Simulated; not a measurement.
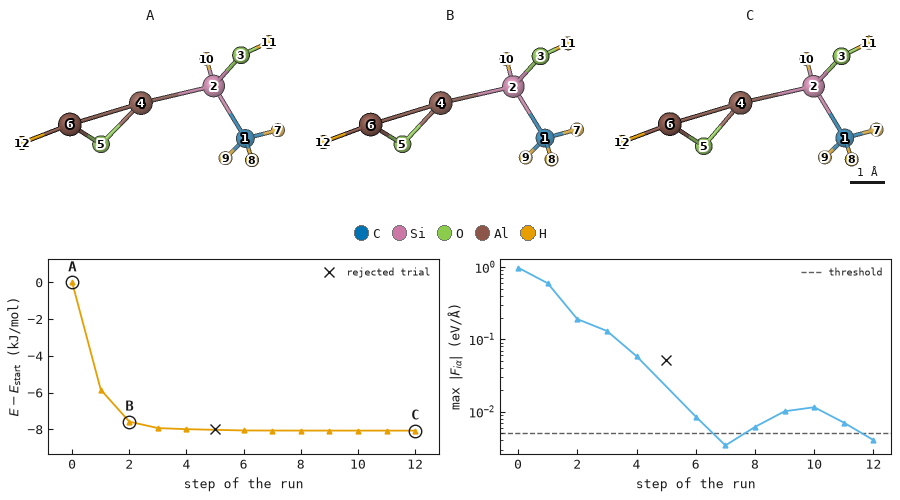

Frames of a relaxation of CH₆Al₂O₂Si, marked on the history of the run. Style: ball-and-stick. Shown at a tilt.

The start comes from PBE-D4/def2-SVP.

Method: RKS PBE0-D4/def2-TZVP. (force threshold 0.005 eV/Å; at most 150 steps)

Question: What happens along the run?

Answer: The energy falls by 8.07 kJ/mol in 11 accepted moves (12 points after the start). Largest force component: 0.98 eV/Å at the start, 0.0041 eV/Å at the end. The line search rejected the trial step at point 5 of the run, counted from 0. The forces were under the threshold at step 7 (counted from 0), but the run went on from there. The atom that moves furthest after the best rigid fit is O5 (0.14 Å). Largest moves by element: O 0.14 Å, H 0.06 Å, Al 0.06 Å, C 0.02 Å, Si 0.02 Å. Among the contacts that change: O5–Al6 1.775 → 1.735 Å, Al4–O5 1.776 → 1.739 Å, Si2–O3 1.697 → 1.661 Å, Al4–Al6 2.399 → 2.367 Å. Among the angles between lasting bonds that change: Si2–O3–H11 114.9° → 117.5°. From step 0 to 2: H12 moves most (0.05 Å), energy −7.58 kJ/mol. From step 2 to 12: O5 moves most (0.10 Å), energy −0.49 kJ/mol.

Timing: the PBE0-D4/def2-TZVP relaxation behind this (12 atoms in its input) took 82 s on 4 threads of Arm Neoverse V1. Command: `dft run in.yaml --threads 4 --pin off --events-out ev --progress --plain --max-ram 10444MiB`. The host was shared, and the program was a development build.
